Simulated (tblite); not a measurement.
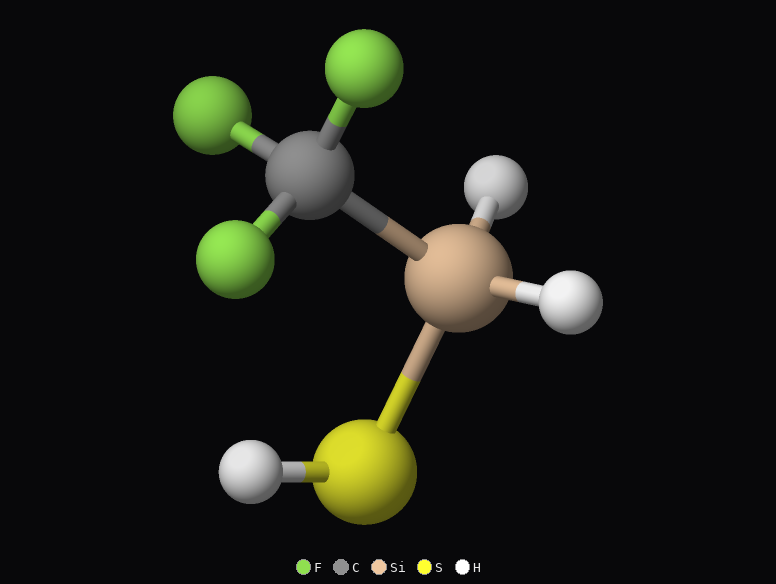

Computed geometry: GFN2-xTB optimisation. A GFN2-xTB frequency run at this geometry shows a minimum.

Draw it as a skeletal formula.

SMILES: FC(F)(F)[SiH2]S

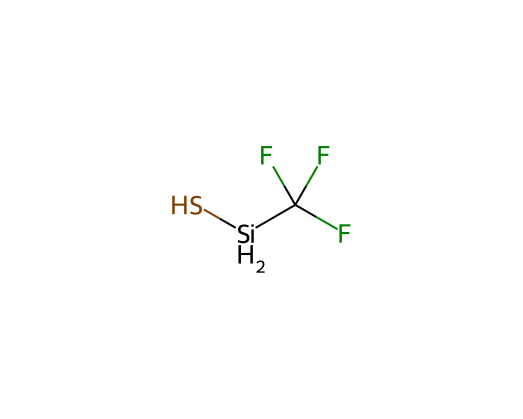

The GFN2-xTB harmonic vibrations run behind this (9 atoms in its input) took 0.36 s of wall time on one thread of Arm Neoverse N1, with a peak memory of 0.18 GiB. The host was shared, so the time is rough.
